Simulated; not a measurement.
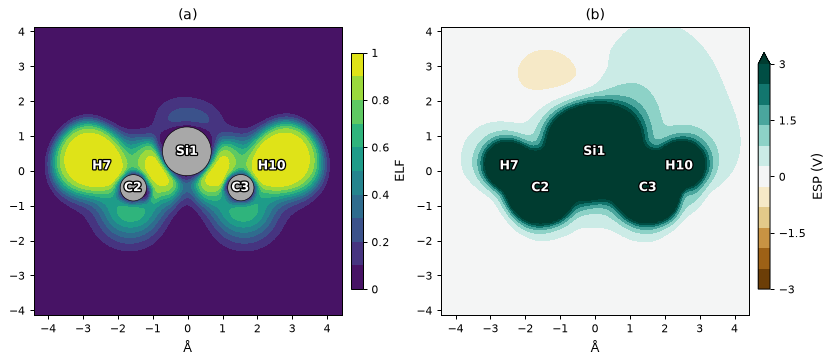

The picture shows: C₂H₈OSi. (a) electron localisation function; (b) electrostatic potential on the plane of atoms C2, Si1 and C3. Grey discs cover the atomic cores in the ELF map.

The product side of a reaction path; geometry: PBE0-D4/def2-TZVP.

Level of theory: RKS PBE0-D4/def2-TZVPP.

Input file:

```
crystal:
  periodic: [false, false, false]
  atoms:
    - {symbol: Si, position_ang: [-0.431688, 0.243285, -0.214686]}
    - {symbol: C, position_ang: [0.842964, 1.304375, 0.622543]}
    - {symbol: C, position_ang: [-0.246984, -1.555185, 0.249054]}
    - {symbol: H, position_ang: [-1.806428, 0.683944, 0.174048]}
    - {symbol: O, position_ang: [-0.213342, 0.474465, -1.839576]}
    - {symbol: H, position_ang: [1.851173, 0.995855, 0.334496]}
    - {symbol: H, position_ang: [0.717336, 2.353527, 0.346323]}
    - {symbol: H, position_ang: [0.760781, 1.226251, 1.709797]}
    - {symbol: H, position_ang: [0.747657, -1.926811, -0.010926]}
    - {symbol: H, position_ang: [-0.985544, -2.178335, -0.262542]}
    - {symbol: H, position_ang: [-0.390199, -1.691672, 1.324969]}
    - {symbol: H, position_ang: [-0.845925, 0.070403, -2.433701]}
basis:
  gaussian: {orbitals: def2-TZVPP}
hamiltonian: {xc: pbe0, dispersion: d4}
output: {orbitals: {seedname: orbitals}}
```

Launched as:

```sh
dft run in.yaml --threads 4 --pin off --events-out ev --progress --plain --max-ram 9574MiB
```

### Read the bonding off the picture.

The section cuts through Si, C and H sites.
C–Si (1.86 Å): the ELF peaks at about 0.95 between the atoms, as expected for localised, covalent bonding.
C–H (1.09 Å): the ELF climbs to about 1 towards the hydrogen, as it does in any bond to H; a covalent bond by its length.
Outside the dense part of the molecule the potential is most negative (−0.4 V) near O5, which lies off the plane.

The PBE0-D4/def2-TZVPP run behind this (12 atoms in its input) took 4.6 s of wall time on 4 threads of Intel Xeon at 2.5 GHz. The host was shared, so the time is rough. The program was a development build.
